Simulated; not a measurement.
# Phonon sideband, S = 37.2

A model of a colour centre with displaced harmonic modes; the modes are chosen for illustration and stand for no material. The left panel shows six vibrations and how strongly an electronic transition excites each, the right one the spectrum that follows at 300 K. The transition without any vibration lies at 4.416 eV (dashed).

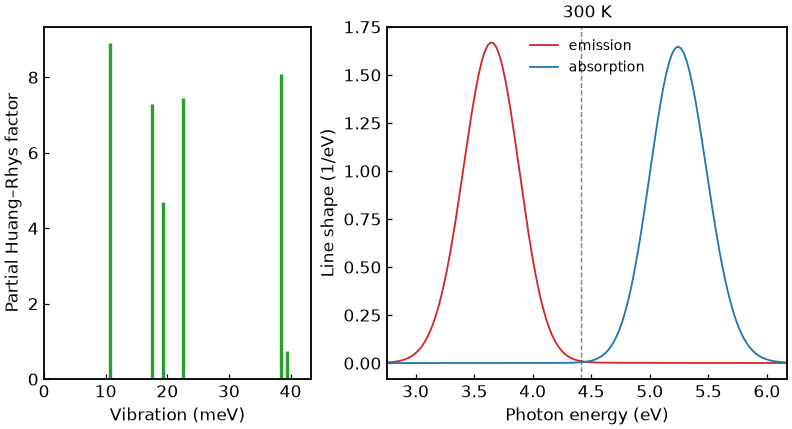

The Huang–Rhys factors add up to 37.17, the mean number of quanta that the transition leaves behind at low temperature. The mode at 38.5 meV carries the largest part of the relaxation energy, which is 0.82 eV in all. At absolute zero the zero-phonon line has a share exp(−37.17) = 7.2 × 10⁻¹⁷ of the line shape, before the factor of the photon energy that emission and absorption add, so the spectrum is all sideband. Emission peaks at 3.640 eV and absorption at 5.240 eV, on either side of the zero-phonon line.

Unless a measurement is named, the values are calculated.

Measured cost: 0.16 s on 1 thread of Arm Neoverse N1, shared host (sum-sidebands (post-processing)).
